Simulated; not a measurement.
# Which band structure is which?

MoSeS and MoTeS in single layers of one structure, both calculated with the PBEsol functional. They differ in one element alone, Se and Te, which stand in one column of the periodic table. Each panel has its zero at its own valence-band top.

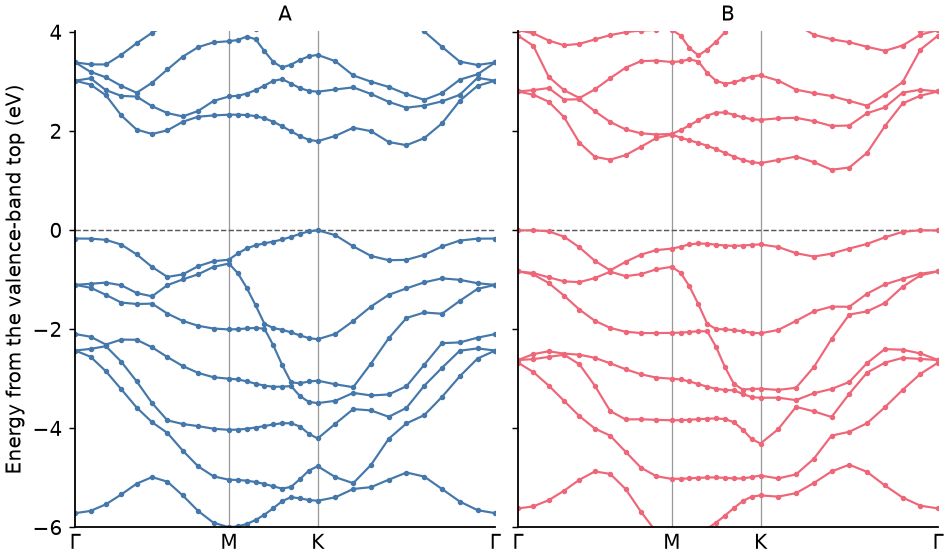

**Which panel shows which compound? The gap falls down the column in these runs.**

A is MoSeS and B is MoTeS.

| compound | a (Å) | gap on the path (eV) | kind | valence top | conduction bottom |
| --- | --- | --- | --- | --- | --- |
| MoSeS | 3.18 | 1.72 | indirect | K | between K and Γ (about 50 % of the way from K) |
| MoTeS | 3.28 | 1.22 | indirect | between Γ and K (about 10 % of the way from Γ) | between K and Γ (about 40 % of the way from K) |

Both gaps are indirect on this path. Spin–orbit coupling is left out, which matters most for the heaviest of them.

Wall times of the underlying runs (SCF and bands, PBEsol, 3 atoms, cutoff 420 eV), on shared hosts:

| formula | k-mesh | hardware | wall time |
| --- | --- | --- | --- |
| MoSeS | 9×9×1 | 4 threads of Arm Neoverse V2 | 4.7 s |
| TeMoS | 6×6×1 | 8 threads of Arm Neoverse V1 | 2.3 s |
